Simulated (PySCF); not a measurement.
# Geometry relaxation of BH5Br (charge −1) (part 1 of 2)

System: BH5Br, charge −1.
Method: PBE0-D3(BJ)/def2-TZVPD geometry optimisation, gas phase (PySCF 2.14.0).

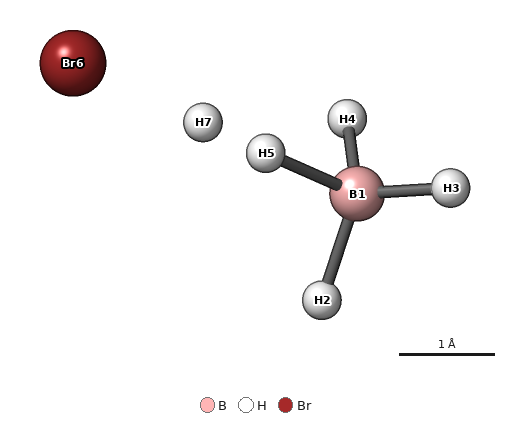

*The input geometry (ball-and-stick view, seen at a tilt; atoms are numbered from 1 in the order of the input). Sticks are drawn by distance; a stretched bond gets none, so the picture shows separate pieces.*

Bond lengths as drawn: B–H 1.15 to 1.37 Å.

**Input**
```
{"job": {"xc": "PBE0", "basis": "def2-TZVPD", "d3": "d3bj", "grid": 3, "kind": "geom", "shake": 0.01}, "charge": -1, "multiplicity": 1, "parts": [{"atoms": "0-4", "charge": -1, "multiplicity": 1}, {"atoms": "5-6", "charge": 0, "multiplicity": 1}]}
B     -0.016743     0.010807     0.012491
H     -1.048037    -0.401638    -0.467194
H      0.554457    -0.750840     0.657400
H      0.665142     0.669537    -0.754728
H     -0.469851     0.948146     0.898037
Br    -1.401900     2.949138     2.856230
H     -0.764233     1.608778     1.551084
```

The first line tells a small driver script what to run in PySCF; the rest is the geometry in Å.

Command:
```bash
OMP_NUM_THREADS=1 python <driver script> task.json out
```

**Output**
```
step   0  E = -2601.70391980  max force = 0.021763
step   1  E = -2601.71070067  max force = 0.006747
step   2  E = -2601.71139266  max force = 0.007143
step   3  E = -2601.71188854  max force = 0.004570
step   4  E = -2601.71230020  max force = 0.002888
step   5  E = -2601.71238771  max force = 0.001245
step   6  E = -2601.71241092  max force = 0.000598
step   7  E = -2601.71242295  max force = 0.000835
step   8  E = -2601.71245143  max force = 0.001331
step   9  E = -2601.71256152  max force = 0.003590
step  10  E = -2601.71211629  max force = 0.008538
step  11  E = -2601.71270681  max force = 0.006548
step  12  E = -2601.71300299  max force = 0.007173
step  13  E = -2601.71159109  max force = 0.010759
step  14  E = -2601.71548715  max force = 0.007197
step  15  E = -2601.71620311  max force = 0.003401
step  16  E = -2601.71666983  max force = 0.008896
step  17  E = -2601.71729393  max force = 0.002154
step  18  E = -2601.71766192  max force = 0.003008
step  19  E = -2601.71774480  max force = 0.000934
step  20  E = -2601.71780425  max force = 0.000694
step  21  E = -2601.71782329  max force = 0.000475
step  22  E = -2601.71782808  max force = 0.000453
step  23  E = -2601.71783763  max force = 0.000468
step  24  E = -2601.71786550  max force = 0.000775
step  25  E = -2601.71630579  max force = 0.015920
step  26  E = -2601.71793417  max force = 0.003358
step  27  E = -2601.71802319  max force = 0.001441
step  28  E = -2601.71780893  max force = 0.004394
step  29  E = -2601.71810697  max force = 0.001164
step  30  E = -2601.71813559  max force = 0.000767
step  31  E = -2601.71814325  max force = 0.000666
step  32  E = -2601.71814874  max force = 0.000300
optimisation converged
```

**Trajectory as extended XYZ (Å, eV, eV/Å), 33 frames, from step=0 to step=32**
```
7
Properties=species:S:1:pos:R:3:forces:R:3 step=0 energy=-70795.96967
B    -0.0167    0.0108    0.0125   -0.5925   0.9062  -1.1191
H    -1.0480   -0.4016   -0.4672   -0.1133   0.0775   0.0441
H     0.5545   -0.7508    0.6574    0.7340  -0.8713   0.9972
H     0.6651    0.6695   -0.7547   -0.1080   0.0247   0.1849
H    -0.4698    0.9482    0.8980   -0.2974   0.6996   0.6979
Br   -1.4019    2.9491    2.8562    0.3137  -0.6485  -0.6297
H    -0.7642    1.6088    1.5511    0.0634  -0.1882  -0.1753
7
Properties=species:S:1:pos:R:3:forces:R:3 step=1 energy=-70796.15419
B    -0.0500    0.0458    0.0109   -0.1339   0.1912  -0.0453
H    -1.0717   -0.3867   -0.4715   -0.0495  -0.0006  -0.0233
H     0.5380   -0.7050    0.7386    0.1199  -0.1352   0.1691
H     0.6385    0.7151   -0.7249    0.0111   0.0358  -0.0171
H    -0.5330    0.9747    0.8678   -0.0738   0.0764   0.0342
Br   -1.2226    2.8068    2.8293    0.0799  -0.2961  -0.3469
H    -0.7806    1.5834    1.5032    0.0464   0.1284   0.2293
7
Properties=species:S:1:pos:R:3:forces:R:3 step=2 energy=-70796.17302
B    -0.0564    0.0567    0.0199   -0.0829   0.1360   0.0723
H    -1.0853   -0.3684   -0.4593    0.0026  -0.0147  -0.0177
H     0.5365   -0.7004    0.7517    0.0366  -0.0457   0.0244
H     0.6302    0.7308   -0.7159    0.0111  -0.0098  -0.0165
H    -0.5281    0.9783    0.8770    0.0577  -0.2410  -0.2918
Br   -1.2159    2.7674    2.7796    0.0235  -0.1120  -0.1380
H    -0.7625    1.5696    1.5005   -0.0487   0.2872   0.3673
7
Properties=species:S:1:pos:R:3:forces:R:3 step=3 energy=-70796.18651
B    -0.0606    0.0617    0.0226   -0.0371   0.1002   0.1700
H    -1.0926   -0.3604   -0.4566    0.0239  -0.0304  -0.0194
H     0.5380   -0.7047    0.7517   -0.0175   0.0091  -0.0744
H     0.6260    0.7345   -0.7167    0.0196  -0.0347  -0.0259
H    -0.5198    0.9740    0.8780    0.0465  -0.1917  -0.2300
Br   -1.2216    2.7519    2.7521    0.0140  -0.0477  -0.0553
H    -0.7508    1.5770    1.5221   -0.0495   0.1952   0.2350
7
Properties=species:S:1:pos:R:3:forces:R:3 step=4 energy=-70796.19771
B    -0.0677    0.0725    0.0309    0.0240   0.0298   0.1485
H    -1.0921   -0.3609   -0.4592    0.0090  -0.0250  -0.0129
H     0.5389   -0.7099    0.7430   -0.0365   0.0315  -0.0835
H     0.6250    0.7287   -0.7215    0.0167  -0.0229  -0.0210
H    -0.5162    0.9707    0.8761    0.0256  -0.1047  -0.1262
Br   -1.2255    2.7350    2.7251   -0.0074   0.0476   0.0611
H    -0.7438    1.5979    1.5590   -0.0315   0.0438   0.0341
7
Properties=species:S:1:pos:R:3:forces:R:3 step=5 energy=-70796.20009
B    -0.0682    0.0741    0.0327    0.0281   0.0022   0.0640
H    -1.0849   -0.3706   -0.4656    0.0010  -0.0082  -0.0041
H     0.5387   -0.7088    0.7408   -0.0171   0.0147  -0.0349
H     0.6289    0.7222   -0.7241    0.0045  -0.0079  -0.0069
H    -0.5230    0.9705    0.8687   -0.0142  -0.0113  -0.0323
Br   -1.2208    2.7391    2.7359    0.0097  -0.0019   0.0067
H    -0.7520    1.6075    1.5650   -0.0121   0.0125   0.0074
7
Properties=species:S:1:pos:R:3:forces:R:3 step=6 energy=-70796.20073
B    -0.0689    0.0762    0.0351    0.0222  -0.0078   0.0099
H    -1.0777   -0.3793   -0.4709   -0.0037   0.0015   0.0002
H     0.5374   -0.7038    0.7441   -0.0005  -0.0005   0.0005
H     0.6320    0.7190   -0.7238   -0.0017   0.0020   0.0002
H    -0.5334    0.9723    0.8609   -0.0308   0.0150  -0.0115
Br   -1.2101    2.7360    2.7425    0.0042  -0.0019   0.0013
H    -0.7606    1.6136    1.5654    0.0103  -0.0083  -0.0005
7
Properties=species:S:1:pos:R:3:forces:R:3 step=7 energy=-70796.20105
B    -0.0692    0.0772    0.0362    0.0165  -0.0095  -0.0111
H    -1.0714   -0.3871   -0.4757   -0.0036   0.0055   0.0025
H     0.5358   -0.6974    0.7512    0.0065  -0.0065   0.0138
H     0.6343    0.7181   -0.7221   -0.0036   0.0046   0.0031
H    -0.5449    0.9747    0.8526   -0.0429   0.0256  -0.0081
Br   -1.1982    2.7324    2.7493   -0.0015  -0.0019  -0.0045
H    -0.7678    1.6161    1.5619    0.0286  -0.0177   0.0043
7
Properties=species:S:1:pos:R:3:forces:R:3 step=8 energy=-70796.20183
B    -0.0703    0.0797    0.0388    0.0103  -0.0124  -0.0350
H    -1.0555   -0.4062   -0.4875   -0.0025   0.0107   0.0065
H     0.5308   -0.6786    0.7727    0.0143  -0.0123   0.0276
H     0.6394    0.7181   -0.7163   -0.0051   0.0066   0.0073
H    -0.5764    0.9811    0.8298   -0.0684   0.0389  -0.0134
Br   -1.1667    2.7206    2.7640   -0.0160   0.0063  -0.0071
H    -0.7827    1.6194    1.5520    0.0674  -0.0378   0.0141
7
Properties=species:S:1:pos:R:3:forces:R:3 step=9 energy=-70796.20482
B    -0.0775    0.0933    0.0510    0.0045  -0.0221  -0.0853
H    -0.9965   -0.4697   -0.5208   -0.0022   0.0240   0.0166
H     0.5046   -0.6027    0.8551    0.0305  -0.0219   0.0595
H     0.6545    0.7254   -0.6891   -0.0083   0.0106   0.0172
H    -0.6914    1.0028    0.7436   -0.1484   0.0741  -0.0399
Br   -1.0501    2.6645    2.8010   -0.0606   0.0426   0.0002
H    -0.8249    1.6204    1.5126    0.1846  -0.1071   0.0319
7
Properties=species:S:1:pos:R:3:forces:R:3 step=10 energy=-70796.19271
B    -0.1199    0.1689    0.1175    0.0020  -0.0826  -0.2299
H    -0.8191   -0.5988   -0.5323   -0.0124   0.0534   0.0244
H     0.3690   -0.3406    1.0966    0.0414  -0.0310   0.0958
H     0.6708    0.7963   -0.5667   -0.0241   0.0131   0.0395
H    -0.9892    1.0409    0.4963   -0.2776   0.1074  -0.1018
Br   -0.6951    2.4030    2.7789   -0.1683   0.2780   0.2114
H    -0.8979    1.5643    1.3632    0.4390  -0.3382  -0.0395
7
Properties=species:S:1:pos:R:3:forces:R:3 step=11 energy=-70796.20878
B    -0.0964    0.1275    0.0812   -0.0003  -0.0336  -0.1387
H    -0.9026   -0.5484   -0.5418   -0.0048   0.0393   0.0253
H     0.4418   -0.4680    0.9861    0.0405  -0.0252   0.0876
H     0.6679    0.7557   -0.6303   -0.0139   0.0116   0.0281
H    -0.8594    1.0281    0.6090   -0.2368   0.1016  -0.0829
Br   -0.8622    2.5409    2.8117   -0.1214   0.1316   0.0636
H    -0.8703    1.5983    1.4374    0.3367  -0.2253   0.0170
7
Properties=species:S:1:pos:R:3:forces:R:3 step=12 energy=-70796.21684
B    -0.1057    0.1452    0.0978   -0.0134  -0.0123  -0.1035
H    -0.8625   -0.5734   -0.5398   -0.0030   0.0385   0.0274
H     0.4052   -0.4016    1.0478    0.0356  -0.0253   0.0516
H     0.6677    0.7805   -0.5965   -0.0063   0.0008   0.0272
H    -0.9316    1.0355    0.5492   -0.2469   0.0958  -0.0919
Br   -0.7806    2.4795    2.8013   -0.1349   0.1564   0.0810
H    -0.8738    1.5683    1.3936    0.3689  -0.2539   0.0081
7
Properties=species:S:1:pos:R:3:forces:R:3 step=13 energy=-70796.17842
B    -0.1281    0.2182    0.1809   -0.3606   0.2607   0.1825
H    -0.7513   -0.5919   -0.4815    0.0398  -0.0421   0.0274
H     0.2462   -0.1532    1.2777    0.1082  -0.2077  -0.4955
H     0.6246    0.9317   -0.4412    0.1733  -0.1527  -0.0209
H    -1.1582    1.0441    0.3681    0.0286  -0.2774  -0.2901
Br   -0.5219    2.2574    2.6968   -0.1076   0.5397   0.5532
H    -0.7926    1.3276    1.1526    0.1184  -0.1204   0.0434
7
Properties=species:S:1:pos:R:3:forces:R:3 step=14 energy=-70796.28443
B    -0.1071    0.1742    0.1368   -0.2691   0.3640   0.3701
H    -0.8262   -0.5599   -0.5159    0.0356  -0.0455   0.0318
H     0.3435   -0.2980    1.1632    0.0205  -0.0475  -0.2994
H     0.6344    0.8789   -0.5085    0.1338  -0.1070  -0.0302
H    -1.0726    1.0377    0.4582    0.0200  -0.1550  -0.1188
Br   -0.6918    2.4281    2.7605   -0.0468   0.1355   0.1361
H    -0.7615    1.3729    1.2589    0.1060  -0.1443  -0.0896
7
Properties=species:S:1:pos:R:3:forces:R:3 step=15 energy=-70796.30392
B    -0.1184    0.1937    0.1470   -0.0710   0.1195   0.0365
H    -0.8318   -0.5503   -0.5032   -0.0173  -0.0096   0.0214
H     0.3618   -0.3225    1.1293   -0.0115   0.0077  -0.0518
H     0.6490    0.8540   -0.5207    0.0158  -0.0180   0.0283
H    -1.0734    1.0388    0.4590    0.0533  -0.0292   0.0586
Br   -0.7209    2.4456    2.7633   -0.0365   0.0809   0.0819
H    -0.7476    1.3747    1.2788    0.0672  -0.1514  -0.1749
7
Properties=species:S:1:pos:R:3:forces:R:3 step=16 energy=-70796.31662
B    -0.1034    0.1982    0.1536   -0.0655   0.1356   0.1109
H    -0.9079   -0.4687   -0.4619   -0.0121  -0.0594  -0.0290
H     0.4059   -0.3862    1.0769   -0.0264   0.0252   0.0012
H     0.6427    0.8593   -0.5271    0.0097  -0.0003  -0.0036
H    -1.0472    1.0454    0.5211   -0.1287  -0.2397  -0.4574
Br   -0.8352    2.5302    2.7528    0.0229   0.1338   0.2328
H    -0.6361    1.2559    1.2380    0.2002   0.0048   0.1451
7
Properties=species:S:1:pos:R:3:forces:R:3 step=17 energy=-70796.33360
B    -0.1109    0.2066    0.1587   -0.0049   0.0644   0.0069
H    -0.8819   -0.4961   -0.4657   -0.0018  -0.0084   0.0067
H     0.3823   -0.3517    1.1035    0.0020  -0.0071   0.0404
H     0.6494    0.8571   -0.5180   -0.0004  -0.0026  -0.0018
H    -1.0674    1.0398    0.4771   -0.0237  -0.0352  -0.0661
Br   -0.8003    2.5097    2.7744    0.0170   0.0589   0.1108
H    -0.6525    1.2685    1.2235    0.0118  -0.0700  -0.0968
7
Properties=species:S:1:pos:R:3:forces:R:3 step=18 energy=-70796.34361
B    -0.1120    0.2229    0.1738   -0.0166  -0.0245  -0.1547
H    -0.8662   -0.5013   -0.4456    0.0131   0.0033   0.0064
H     0.3585   -0.3109    1.1394    0.0157  -0.0266   0.0650
H     0.6556    0.8652   -0.4986   -0.0015  -0.0077  -0.0167
H    -1.1016    1.0385    0.4306   -0.0006  -0.0205  -0.0482
Br   -0.7671    2.4971    2.8047   -0.0161   0.0717   0.0838
H    -0.6485    1.2224    1.1492    0.0059   0.0043   0.0644
```

Cost: the PBE0-D3(BJ)/def2-TZVPD geometry optimisation behind this (7 atoms in its input) took 3.8 min of wall time on one thread of Arm Neoverse V2, with a peak memory of 0.58 GiB. The host was shared with other jobs, which can slow a run.
